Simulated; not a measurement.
# Is the response still linear at 0.4 V/Å? 2H-WSe2 bilayer, 2H (AA')

The dipole of a slab grows in proportion to a weak field along its normal. Does the weak-field slope carry to a strong field?

Set-up. Plane waves with PAW datasets (the program's set soft_2), PBE-D3(BJ); atoms held at their relaxed places, 18 Å of vacuum, dipole correction, cell area 9.33 Å², 18×18 k-points, smearing 0.02585 eV. Without field the slab has a gap of 1.28 eV.

| run | field (V/Å) | dipole (e·Å) |
| --- | --- | --- |
| run 1 | −0.10 | −0.05782 |
| run 2 | −0.05 | −0.02891 |
| run 3 | 0.00 | 0.00000 |
| run 4 | 0.05 | 0.02891 |
| run 5 | 0.10 | 0.05782 |
| run 6 | 0.40 | ? |

Q: Estimate the withheld value from the rows shown.

A least-squares line through the 5 rows shown has slope 0.578200 and intercept 0.000000; no row lies more than 0.00001 e·Å off it. A perfect conductor with that slope would be 180.95 × 0.57820 / 9.33 = 11.21 Å thick. At 0.40 it gives 0.578200 × 0.40 + 0.000000 = 0.23128 e·Å, beyond the rows fitted. Rounding and scatter of the rows alone allow about ±0.00002 e·Å there.

The run itself gives 0.23147 e·Å: a miss of +0.00019 e·Å. That is under 1 % of the induced dipole, so the response is still linear.

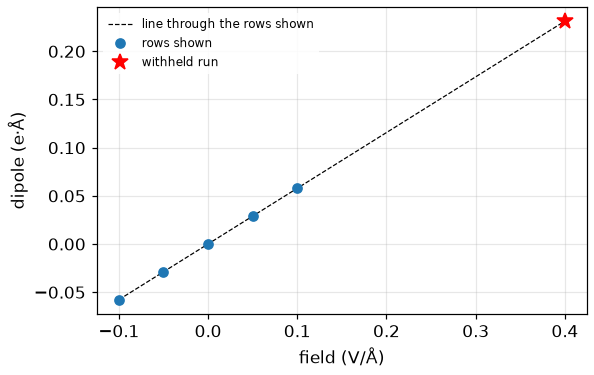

The fit and the withheld run.

**Limits.** Ions are held, so this is the electronic response. Of the series that stay linear within 1 %, this collection keeps about one in seven, and it keeps all that bend. Spin-orbit coupling is left out, which changes the bands of elements this heavy.

Measured cost of this study's runs, whether or not they are used above (PBE-D3(BJ), WSe2, 6 atoms, cutoff 420 eV), all on 4 threads of Intel Xeon at 2.70GHz, shared host:

| run | k-mesh | runs | wall time |
| --- | --- | --- | --- |
| cell relaxation | 12×12×1 | 1 | 79 s |
| SCF, bands and DOS | 18×18×1 | 1 | 25 s |
| SCF and bands | 18×18×1 | 10 | 26 to 32 s each |
